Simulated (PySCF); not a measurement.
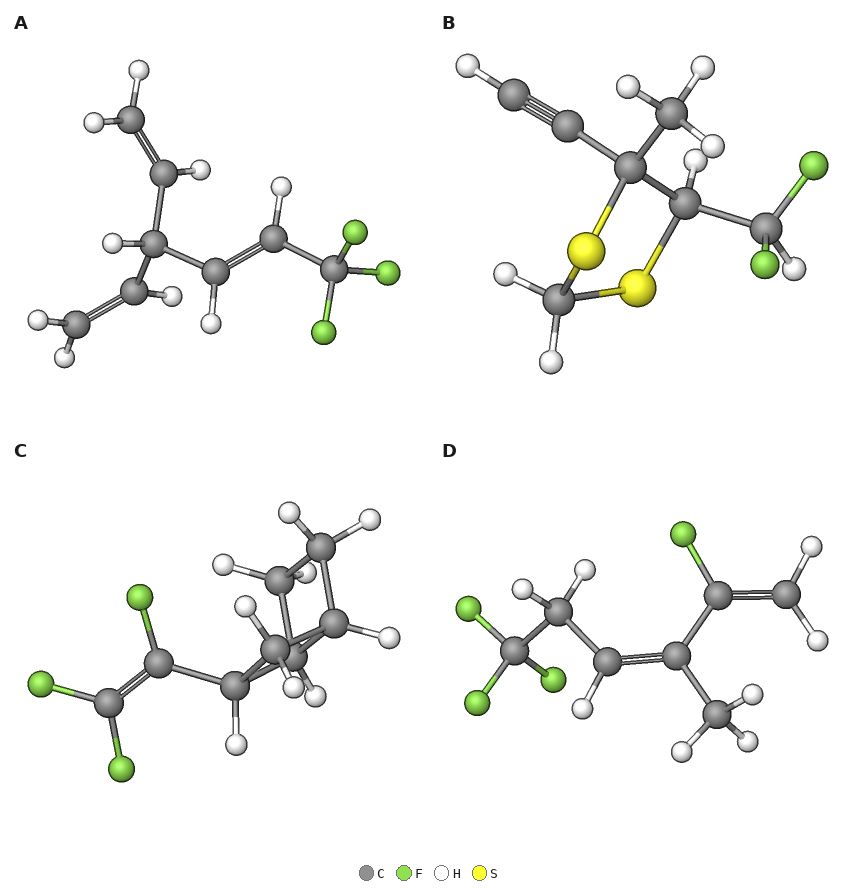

Figure drawn from computed geometries.

```xyz
20
charge 0, multiplicity 1
C    -2.4467   -1.0169    1.5804
C    -1.4511   -1.0530    0.7169
C    -0.7417    0.1683    0.1847
C    -0.9264    0.2391   -1.3042
C    -1.4557    1.2707   -1.9327
C     0.6989    0.0924    0.5976
C     1.7335    0.1420   -0.2270
C     3.1490    0.0440    0.2373
F     3.8797    1.1089   -0.1446
F     3.7747   -1.0339   -0.2769
F     3.2773   -0.0456    1.5687
H    -2.9282   -1.9148    1.9276
H    -2.8259   -0.0891    1.9764
H    -1.0858   -1.9942    0.3293
H    -1.1748    1.0601    0.6523
H    -0.6128   -0.6402   -1.8508
H    -1.7824    2.1512   -1.4041
H    -1.5837    1.2820   -3.0014
H     0.8606   -0.0251    1.6618
H     1.6363    0.2650   -1.2945
```

**Which panel shows the molecule in this file?**

A. The file holds C8H9F3, `C=CC(C=C)/C=C/C(F)(F)F`.

Cost: 4 timed runs behind this (inputs of 19 to 20 atoms) took 42 to 58 s of wall time each, on one thread (processor not recorded).
